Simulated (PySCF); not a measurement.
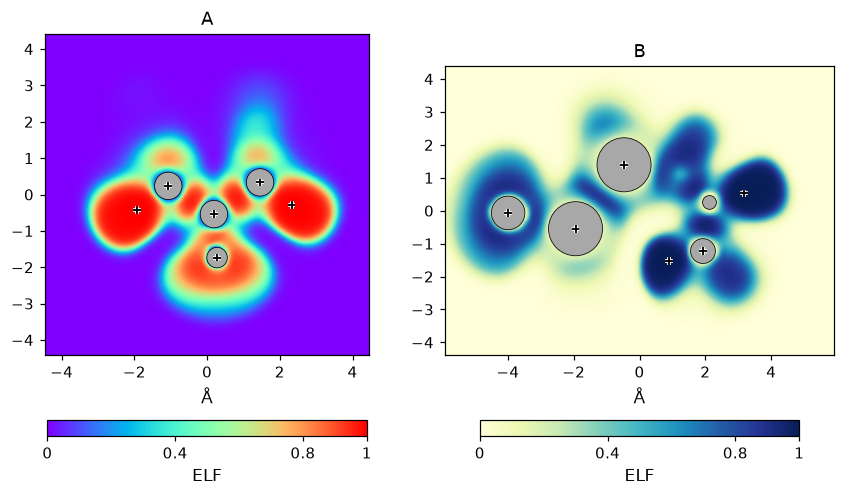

The ELF of 2 systems, each on a plane through atoms (crosses mark nuclei in the plane; grey discs cover the cores).

Theory: B3LYP/def2-SVPD, SCF density, gas phase in PySCF 2.14.0.

System 1: C5H7NO2Si, the plane of atoms C3, C8 and C7. Geometry: GFN2-xTB.

```xyz
16

N    -1.9669    0.0112    2.2335
C    -1.6613   -0.0871    1.1361
C    -1.2724   -0.1978   -0.2437
C    -0.4039   -1.4599   -0.4644
O     0.8148   -1.3909    0.2055
Si    1.8076   -0.1056    0.2429
C     0.6170    1.4111    0.2268
C    -0.4467    1.0123   -0.7160
O    -0.6106    1.4641   -1.8215
H    -2.1702   -0.2839   -0.8659
H    -0.2353   -1.5757   -1.5419
H    -0.9338   -2.3427   -0.0902
H     2.4922   -0.2845    1.5072
H     2.6506   -0.0331   -0.9496
H     1.0958    2.3305   -0.0999
H     0.2154    1.5410    1.2298
```

System 2: C2H10ClGe2N, the plane of atoms Ge4, Ge5 and Cl6. Geometry: GFN2-xTB.

```yaml
atoms:
  - { symbol: C, position_ang: [-1.5927, 0.6402, 0.9283] }
  - { symbol: C, position_ang: [-1.7402, -0.1654, -0.3595] }
  - { symbol: N, position_ang: [-0.7634, -1.2299, -0.5064] }
  - { symbol: Ge, position_ang: [0.9381, -0.8795, -1.0484] }
  - { symbol: Ge, position_ang: [2.2880, 0.6299, 0.3085] }
  - { symbol: Cl, position_ang: [4.3481, 0.5444, -0.1095] }
  - { symbol: H, position_ang: [-0.6088, 1.1121, 0.9700] }
  - { symbol: H, position_ang: [-2.3526, 1.4161, 0.9785] }
  - { symbol: H, position_ang: [-1.7020, -0.0086, 1.7956] }
  - { symbol: H, position_ang: [-2.7416, -0.6084, -0.3978] }
  - { symbol: H, position_ang: [-1.6307, 0.4967, -1.2228] }
  - { symbol: H, position_ang: [-0.8340, -1.8738, 0.2722] }
  - { symbol: H, position_ang: [1.5564, -2.2502, -1.1737] }
  - { symbol: H, position_ang: [0.7616, -0.3216, -2.4430] }
  - { symbol: H, position_ang: [2.1625, 0.3992, 1.8202] }
  - { symbol: H, position_ang: [1.9036, 2.1077, 0.1765] }
```

Question: Which map belongs to which system?

Answer: Panel A is system 1, C5H7NO2Si: the plane holds C, O and H. C–O (1.21 Å): the ELF peaks at about 0.90 between the atoms; a multiple bond. Panel B is system 2, C2H10ClGe2N: the plane holds C, Ge, Cl and H.

Time and hardware: of two timed runs behind this (TDDFT B3LYP/def2-SVPD; inputs of 16 atoms), the shorter took 2.6 min of wall time and the longer 2.8 min, on one thread of Intel Xeon at 2.5 GHz. The hosts were shared with other jobs.
